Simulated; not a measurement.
# Emission and its phonon sideband

A model of a colour centre with displaced harmonic modes; the modes are chosen for illustration and stand for no material. The left panel shows four vibrations and how strongly an electronic transition excites each, the right one the spectrum that follows at 0 K. The transition without any vibration lies at 1.609 eV (dashed).

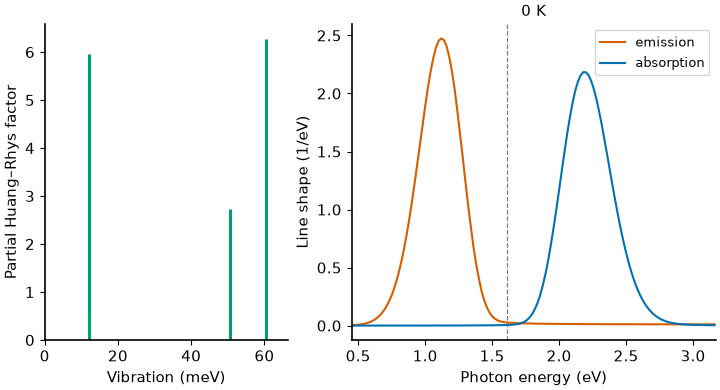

The Huang–Rhys factors add up to 15.49, the mean number of quanta that the transition leaves behind at low temperature. The mode at 60.3 meV carries the largest part of the relaxation energy, which is 0.59 eV in all. At absolute zero the zero-phonon line has a share exp(−15.49) = 1.9 × 10⁻⁷ of the line shape, before the factor of the photon energy that emission and absorption add, so the spectrum is all sideband. Emission peaks at 1.120 eV and absorption at 2.180 eV, on either side of the zero-phonon line.

Values given without a source come from calculations.

Run time: 0.4 s on 1 thread of Arm Neoverse N1, shared host (sum-sidebands (post-processing)).
